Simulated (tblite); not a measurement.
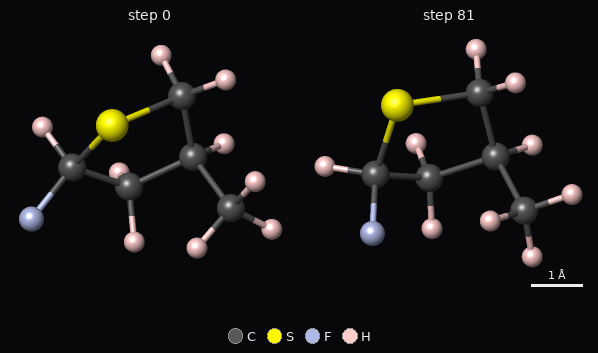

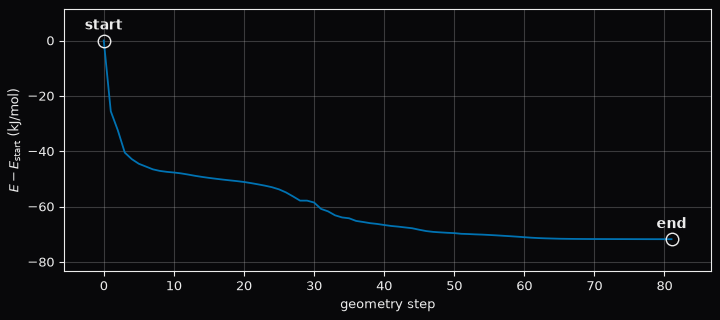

First and last geometry of a relaxation of C₅H₉FS, with the history of the run. A ball-and-stick model, seen at a tilt.

These are results of GFN2-xTB geometry optimisation, gas phase (tblite), not measurements. 

**Read the history and describe the run.**

It converged. After 81 geometry steps the energy has fallen by 71.8 kJ/mol. The largest move after the best rigid fit is that of an H atom, 0.96 Å. Largest moves by element: H 0.96 Å, F 0.94 Å, S 0.58 Å, C 0.26 Å. Some distances before and after: C–C 1.478 → 1.532 Å, C–H 1.128 → 1.095 Å, C–C 1.508 → 1.525 Å, C–H 1.103 → 1.087 Å. Bond angles that change, for instance: C–C–S 99.1° → 106.8°, C–C–C 111.4° → 105.3°, F–C–H 110.8° → 105.8°. Among other motions, torsion angles change about C–C by about 50°, C–C by about 45°, C–S by about 45°.

```json
{"step": "0", "E − E(0), kJ/mol": "0.00"}
{"step": "1", "E − E(0), kJ/mol": "-25.57"}
{"step": "2", "E − E(0), kJ/mol": "-32.41"}
{"step": "3", "E − E(0), kJ/mol": "-40.51"}
{"step": "4", "E − E(0), kJ/mol": "-42.87"}
{"step": "5", "E − E(0), kJ/mol": "-44.54"}
{"step": "6", "E − E(0), kJ/mol": "-45.54"}
{"step": "7", "E − E(0), kJ/mol": "-46.55"}
{"step": "8", "E − E(0), kJ/mol": "-47.12"}
{"step": "9", "E − E(0), kJ/mol": "-47.46"}
{"step": "10", "E − E(0), kJ/mol": "-47.70"}
{"step": "14", "E − E(0), kJ/mol": "-49.29"}
{"step": "17", "E − E(0), kJ/mol": "-50.26"}
{"step": "21", "E − E(0), kJ/mol": "-51.52"}
{"step": "25", "E − E(0), kJ/mol": "-53.79"}
{"step": "29", "E − E(0), kJ/mol": "-57.86"}
{"step": "32", "E − E(0), kJ/mol": "-61.74"}
{"step": "36", "E − E(0), kJ/mol": "-65.20"}
{"step": "40", "E − E(0), kJ/mol": "-66.67"}
{"step": "44", "E − E(0), kJ/mol": "-67.84"}
{"step": "47", "E − E(0), kJ/mol": "-69.16"}
{"step": "51", "E − E(0), kJ/mol": "-69.85"}
{"step": "55", "E − E(0), kJ/mol": "-70.27"}
{"step": "59", "E − E(0), kJ/mol": "-70.89"}
{"step": "62", "E − E(0), kJ/mol": "-71.39"}
{"step": "66", "E − E(0), kJ/mol": "-71.67"}
{"step": "70", "E − E(0), kJ/mol": "-71.74"}
{"step": "74", "E − E(0), kJ/mol": "-71.77"}
{"step": "77", "E − E(0), kJ/mol": "-71.79"}
{"step": "81", "E − E(0), kJ/mol": "-71.80"}
```
